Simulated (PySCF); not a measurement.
# Geometry relaxation of GeH$_{4}$

GeH$_{4}$, SMILES [GeH4], computed with PBE0-D3(BJ)/def2-SVP geometry optimisation, gas phase (PySCF 2.14.0).

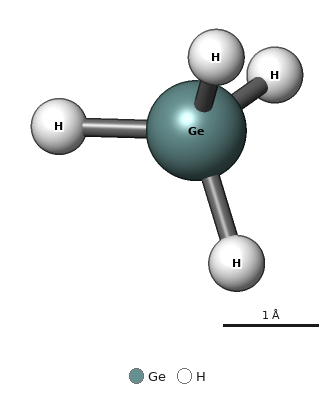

*The structure as given in the input (ball-and-stick view, seen at a tilt). Sticks mark near contacts.*

**Input file**
```
{"job": {"xc": "PBE0", "basis": "def2-SVP", "d3": "d3bj", "grid": 2, "kind": "geom", "shake": 0.01}, "charge": 0, "multiplicity": 1}
Ge     0.020507    -0.025360     0.003788
H      1.088032     0.267095    -0.966003
H     -1.006907    -0.919788    -0.626812
H     -0.634957     1.275249     0.358717
H      0.558274    -0.634021     1.209604
```

The first line tells a small driver script what to run in PySCF; the rest is the geometry in Å.

Command:
```bash
OMP_NUM_THREADS=1 python <driver script> task.json out
```

**The program's output**
```
step   0  E = -2078.85198635  max force = 0.026999
step   1  E = -2078.85685219  max force = 0.004376
step   2  E = -2078.85705188  max force = 0.000189
step   3  E = -2078.85705249  max force = 0.000075
optimisation converged
```

**Trajectory as extended XYZ (Å, eV, eV/Å), 4 frames, from step=0 to step=3**
```
5
Properties=species:S:1:pos:R:3:forces:R:3 step=0 energy=-56568.44388
Ge    0.0205   -0.0254    0.0038   -0.8488   0.3904  -0.4744
H     1.0880    0.2671   -0.9660    0.9924   0.1734  -0.8539
H    -1.0069   -0.9198   -0.6268   -0.4388  -0.4464  -0.2735
H    -0.6350    1.2752    0.3587   -0.3594   0.6401   0.2134
H     0.5583   -0.6340    1.2096    0.6546  -0.7574   1.3883
5
Properties=species:S:1:pos:R:3:forces:R:3 step=1 energy=-56568.57629
Ge    0.0071    0.0086    0.0108   -0.1196   0.0717  -0.0957
H     1.1463    0.2859   -1.0003   -0.1378  -0.0431   0.1231
H    -1.0409   -0.9385   -0.6346    0.1816   0.1618   0.1101
H    -0.6753    1.3498    0.3930    0.1075  -0.2250  -0.0617
H     0.5879   -0.6511    1.2780   -0.0317   0.0347  -0.0758
5
Properties=species:S:1:pos:R:3:forces:R:3 step=2 energy=-56568.58172
Ge    0.0055    0.0101    0.0098    0.0071   0.0097  -0.0034
H     1.1372    0.2833   -0.9946   -0.0016  -0.0060   0.0069
H    -1.0310   -0.9275   -0.6290   -0.0044  -0.0084  -0.0030
H    -0.6712    1.3372    0.3883   -0.0021   0.0035   0.0046
H     0.5847   -0.6485    1.2723    0.0010   0.0011  -0.0050
5
Properties=species:S:1:pos:R:3:forces:R:3 step=3 energy=-56568.58174
Ge    0.0052    0.0106    0.0095   -0.0039   0.0035  -0.0021
H     1.1374    0.2826   -0.9939    0.0017  -0.0015   0.0001
H    -1.0310   -0.9281   -0.6291    0.0009  -0.0003   0.0006
H    -0.6715    1.3377    0.3890    0.0001  -0.0011   0.0009
H     0.5850   -0.6482    1.2714    0.0012  -0.0007   0.0005
```

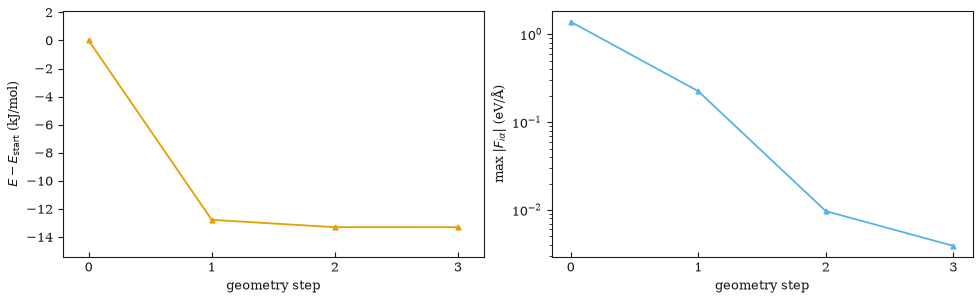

*Progress of the relaxation, step by step (steps are counted from 0).*

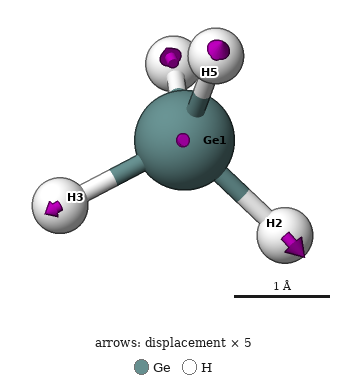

*The starting structure with the displacements as pink arrows, magnified 5 times (ball-and-stick view, seen at a tilt). The two geometries are laid on each other by the best rigid fit.*

The energy falls by 13.3 kJ/mol in 3 geometry steps. Largest force component: 1.4 eV/Å at the start, 0.0039 eV/Å at the end. H2 moves most after the best rigid fit: 0.065 Å. Largest moves by element: H 0.065 Å, Ge 0.025 Å. Distances before and after: Ge1–H5 1.454 → 1.537 Å, Ge1–H2 1.472 → 1.537 Å, Ge1–H3 1.501 → 1.537 Å. (Atoms are counted from 1 in the order of the input.)

**Results in brief**

- outcome: converged
- total energy: −2078.857052 hartree
- dipole moment: 0.00 D
- point group: Td
- hardware: 1 CPU thread, shared host
- wall time: 7.3 s
- peak memory: 0.29 GiB

Hardware: one thread of Arm Neoverse N1. The machine was shared with other jobs.
